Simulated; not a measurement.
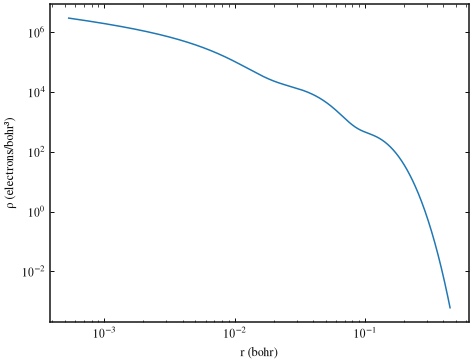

System: Pu⁷⁸⁺ (Z = 94, 16 electrons), configuration [Ne] 3s2 3p4 (high spin). Computed with the in-house radial solver: scalar-relativistic Kohn-Sham, r2SCAN, spin-polarised, spherical densities, finite nucleus.

```
Z 94
configuration [Ne] 3s2 3p4
relativity scalar-relativistic
functional r2scan,r2scan
spin polarised
nucleus finite rms 5.8948 fm
c 137.035999084
```

The plot shows the electron density ρ(r) on a logarithmic scale.

> Read the plot.

The density falls from 3.0×10⁶ electrons/bohr³ at the inner end (r = 0.00053 bohr) to 0.001 at r = 0.439 bohr, a common measure of the size of an atom or ion. The steps in the slope mark the shells; the radial density has its minima at 0.017 and 0.095 bohr.

Time and hardware: the run behind this took 0.1 s on one thread (processor not recorded).
